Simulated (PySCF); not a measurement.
## A study: C₂H₂BrCl, SMILES `C=C(Cl)Br`

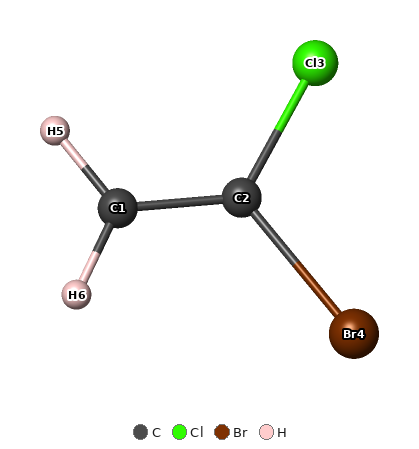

The molecule, with its atoms numbered as below. No frequency check shows the geometry to be a minimum.

Coordinates in Å:

```
C1      -0.8485   -1.7894    0.0000
C2      -0.5965   -0.4939    0.0000
Cl3     -1.8124    0.7215    0.0000
Br4      1.1826    0.1743    0.0000
H5      -1.8586   -2.1585    0.0000
H6      -0.0497   -2.5091    0.0000
```

Part 1: Bonding charge

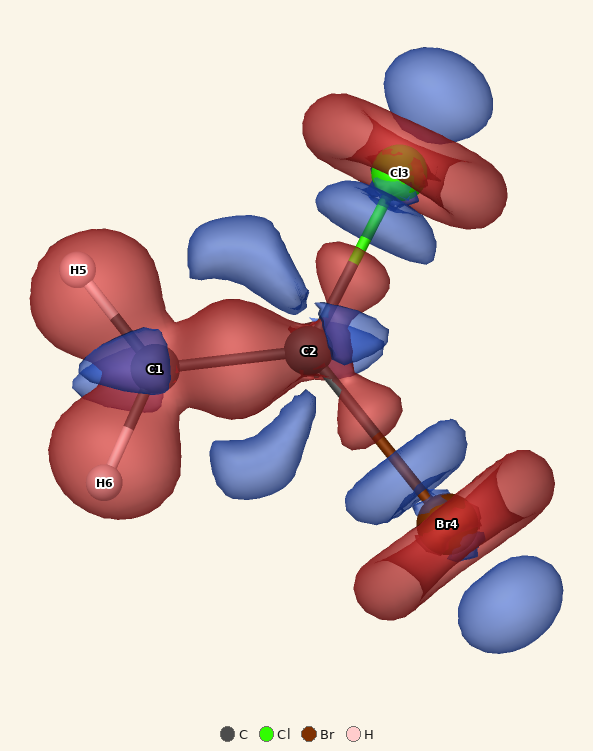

Deformation density (molecule less spherical, spin-averaged free atoms at the same positions), surfaces at ±0.07 e/Å³; red: gain, blue: loss.

Level of theory: TPSSh/def2-SVP (PySCF), at a geometry from GFN2-xTB.

How much density has each bond gained at its critical point, relative to the free atoms?

Answer. C1–H6: +0.71 e/Å³ at the bond critical point (bond length 1.07 Å, Mayer order 0.9). C1–H5: +0.71 e/Å³ at the bond critical point (bond length 1.07 Å, Mayer order 0.9). C1–C2: +0.69 e/Å³ at the bond critical point (bond length 1.32 Å, Mayer order 1.9). C2–Cl3: +0.21 e/Å³ at the bond critical point (bond length 1.72 Å, Mayer order 1.0). C2–Br4: +0.14 e/Å³ at the bond critical point (bond length 1.90 Å, Mayer order 1.0). In all, 1.4 electrons gather in the regions of gain relative to the promolecule. A small or negative value marks a very polar bond, one between electron-rich atoms, whose free-atom densities already overlap strongly, a long bond to a heavier atom, or a closed-shell contact such as a hydrogen bond.

Where do the Hirshfeld charges lie?

Answer. The highest Hirshfeld charge is on H5 (+0.05 e), the lowest on C1 (−0.10 e).

```csv
atom,charge (e)
C1,−0.10
C2,+0.02
Cl3,−0.01
Br4,−0.02
H5,+0.05
H6,+0.05
```

Part 2: Bond critical points

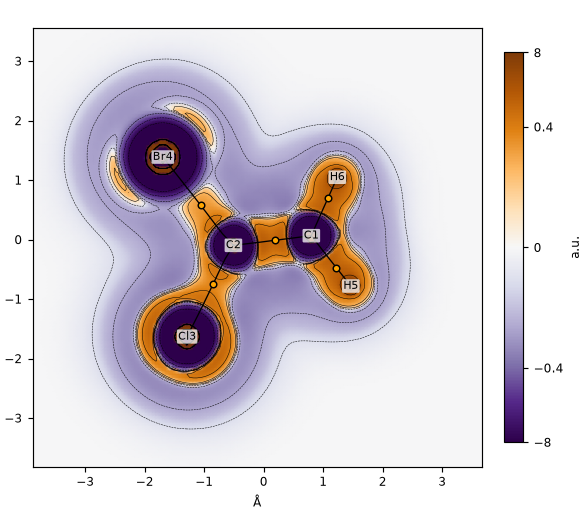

Negative Laplacian of the density (−∇²ρ) in the molecular plane (orange positive, purple negative, colour scale in a.u., logarithmic beyond ±0.04), with bond paths and bond critical points (dots).

At which bond critical points in this plane is charge locally concentrated, and at which depleted?

Answer. Concentrated (∇²ρ < 0): C1–C2 (−0.94 a.u.); C1–H6 (−1.11 a.u.); C1–H5 (−1.10 a.u.); C2–Cl3 (−0.29 a.u.); C2–Br4 (−0.18 a.u.). At none is it depleted.

Where along C1–H6 does the critical point lie?

Answer. 0.68 Å from C1 and 0.39 Å from H6.

Part 3: Electrostatic potential

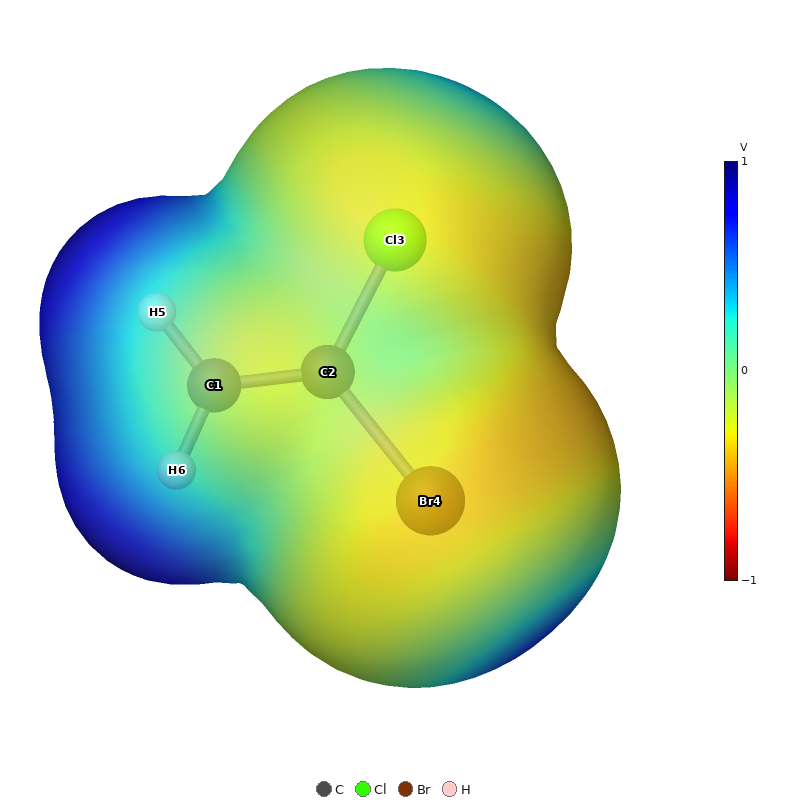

Electrostatic potential on the surface of electron density 0.001 a.u.

Where are the extremes of the potential on the surface?

Answer. Highest: 0.91 V, 1.3 Å from H5. Further maxima include 0.67 V, 2.1 Å from Br4; 0.38 V, 2.0 Å from Cl3. Lowest: −0.44 V, 2.2 Å from Br4. Further minima include −0.21 V, off the C1–C2 bond (2.1 to 2.2 Å from its atoms), and at like points elsewhere. The surface is sampled at points, so like sites can differ by a few per cent and only the strongest of them is named.

Does Br4 carry a σ-hole?

Answer. Yes: a local maximum of +0.67 V lies on the extension of the C2–Br4 bond.

What volume does the surface enclose, and what is the dipole moment?

Answer. About 105 Å³; the dipole moment is 1.3 D.

Part 4: Removing or adding an electron

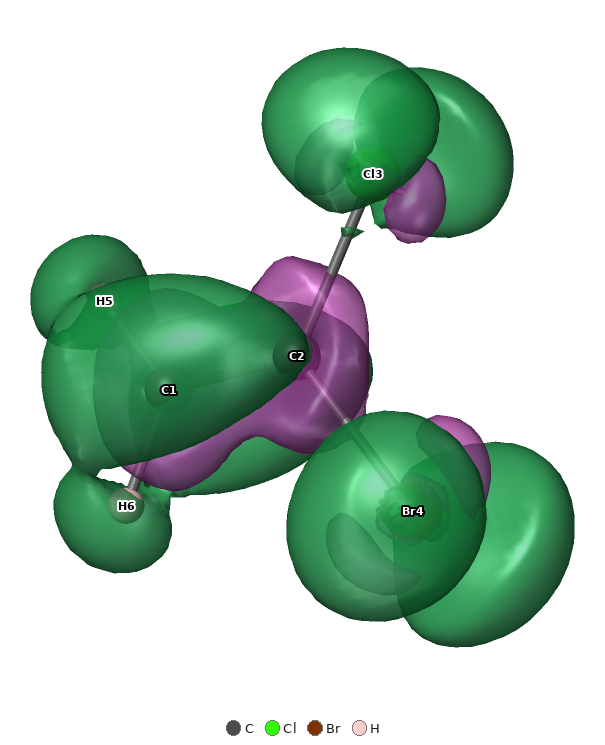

Fukui function f⁻ = ρ(N) − ρ(N−1) at fixed geometry, surfaces at ±0.02 e/Å³ (green positive, purple negative).

PySCF calculation, B3LYP/def2-TZVP, gas phase; geometry: GFN2-xTB.

On which atoms does the density change most on removal of an electron?

Answer. f⁻ (Hirshfeld-condensed) is largest on Br4 (0.34), Cl3 (0.23) and C1 (0.20); the vertical ionisation energy is 9.60 eV (the stability of the cation's solution wasn't checked). Condensed values hint at sites of electrophilic attack but needn't mark the atom that reacts. Orbital relaxation makes it negative in places (0.15 e in all).

Part 5: The π system

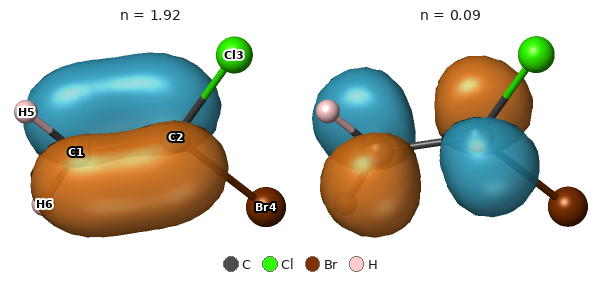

Natural orbitals of the π active space, CASSCF(2,2), singlet state, in order of falling occupation.

Level of theory: def2-SVPD basis (PySCF), at a geometry from GFN2-xTB.

How multiconfigurational is the state?

Answer. The leading determinant weighs 0.96; the effective number of unpaired electrons, Σ n²(2−n)², is 0.05; the most occupied of the weakly occupied orbitals holds 0.09 e, as in an ordinary closed-shell π system. The active space lowers the energy by 0.77 eV against Hartree–Fock.

Where does the lowest triplet lie relative to the singlet, at this geometry and within this active space?

Answer. 4.44 eV above it by strongly contracted NEVPT2 (+4.30 eV by CASSCF); a small basis tends to put such gaps a few tenths of an eV too high. This is a vertical energy for π states alone; a state that uses lone pairs or σ orbitals may lie lower.

The PySCF runs shown took 13 s, 62 s and 51 s on 1 thread of AMD EPYC 7R43 64-Core Processor (Zen 3), on a shared host.
